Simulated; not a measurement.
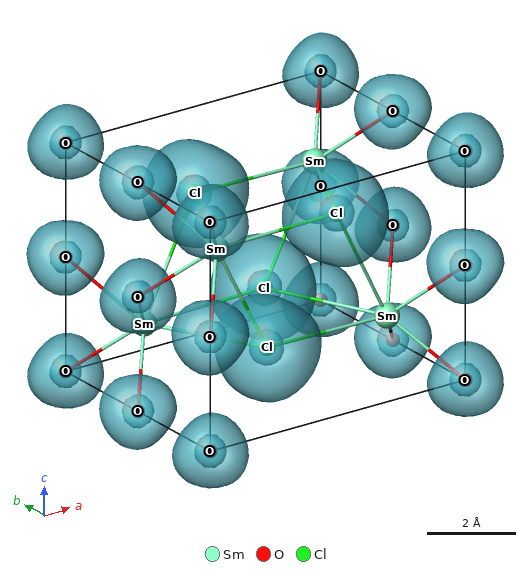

Figure. SmClO. Isosurface of the electron localisation function at 0.7 (cyan), seen at an oblique angle. Core shells and regions of very low density are left out. Sticks mark near contacts.

Space group Aem2; started from the PbFCl prototype; changed on purpose from its base cell (volume × 1.040); the SCF solution may not be the lowest one; Hubbard U of 6 eV on Sm f only; spin-polarised.

Theory: DFT PBE+U, scalar-relativistic, plane waves, PAW.

In a PAW calculation such maps are meaningful between the atoms, not at the nuclei.

```
Sm O Cl
1.0
     0.00000    0.00000   -7.12177
     4.01080    4.01080    0.00000
     4.00179   -4.00179    0.00000
Sm O Cl
4 4 4
Direct
  0.83459 0.25000 0.24529
  0.83459 0.75000 0.74529
  0.16541 0.25000 0.74529
  0.16541 0.75000 0.24529
  0.00000 0.00000 0.00077
  0.00000 0.50000 0.50077
  0.00000 0.00000 0.50077
  0.00000 0.50000 0.00077
  0.36356 0.25000 0.25394
  0.36356 0.75000 0.75394
  0.63644 0.25000 0.75394
  0.63644 0.75000 0.25394
```

What do the ELF domains correspond to?

Answer. At this value the surface marks out four regions wrapped around Cl (the valence shell of each) and four regions wrapped around O (the valence shell of each), counted in one cell of 12 atoms. Any copies at cell faces, edges or corners count once. Profiles from the grid: Sm–O (2.31 Å): the ELF peaks at about 0.85 in the valence shell of O, 0.6 Å from its nucleus, and drops to about 0.20 between the two atoms (no localised pair shows between them). Sm–Cl (3.12 Å): the ELF peaks at about 0.90 in the valence shell of Cl, 0.8 Å from its nucleus, and drops to about 0.05 between the two atoms (no shared electron pair shows on this line).

Which magnetic arrangement did the calculation end in?

Answer. Parallel moments (a ferromagnetic arrangement) in this solution; site moments Sm: +4.9 μB (×4) in one cell of 12 atoms, with smaller moments on other sites: O (up to −0.05 μB).

Cost: the PBE+U fixed-volume relaxation behind this (6 atoms in its input) took 2.9 min (wall time) on 4 threads of Arm Neoverse V2, with a peak memory of 0.73 GiB. Launch command: `dft run input.yaml --threads 4 --pin off --max-ram 7168MiB --backend cpu --events-out ev --progress --plain --runs-dir out`. The host was shared with other jobs. The program was a development build.
